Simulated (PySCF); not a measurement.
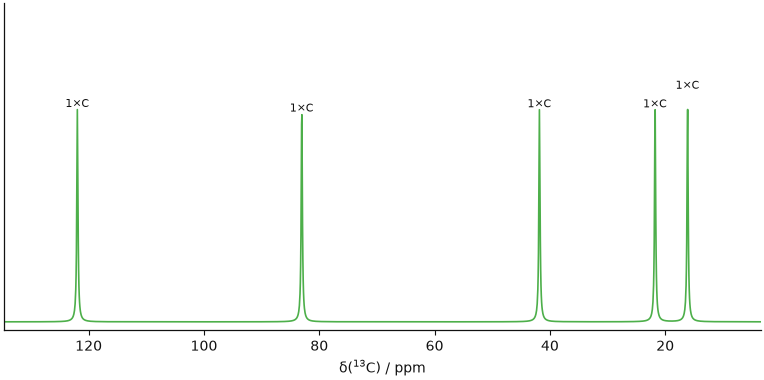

GIAO shifts, PBE0/pcSseg-1 with PySCF 2.14.0, at a GFN2-xTB geometry (no frequency check), against TMS for ¹³C computed at the same level. Gas phase, fully decoupled, line heights follow the number of nuclei, widths are arbitrary (no quadrupolar broadening); values of one conformer, averaged over methyl-type rotors and exact or near symmetry; other conformers aren't averaged in.

Question: Which structure fits the spectrum?
A. C₅H₁₀Cl₂O, SMILES CC[C@H](O)C(C)(Cl)Cl
B. C₃H₈BFO, SMILES CBO[C@@H](C)F
C. C₅H₈FN, SMILES CCC[C@H](F)C#N
D. C₅H₇NO, SMILES CC#CC(=O)NC

Answer: Option C. Its ¹³C signals: 122.0 (1 C), 83.0 (1 C), 41.8 (1 C), 21.8 (1 C), 16.1 (1 C) ppm.

Known limits of this run: the tight-binding geometry is rougher than a DFT one and adds to the error.

Time and hardware: 4 timed runs behind this (PBE0/pcSseg-1 NMR shielding; inputs of 14 to 18 atoms) needed 13 to 34 s of wall time each, on one thread of various AMD EPYC and Arm Neoverse processors. The hosts were shared with other jobs, which can slow a run.
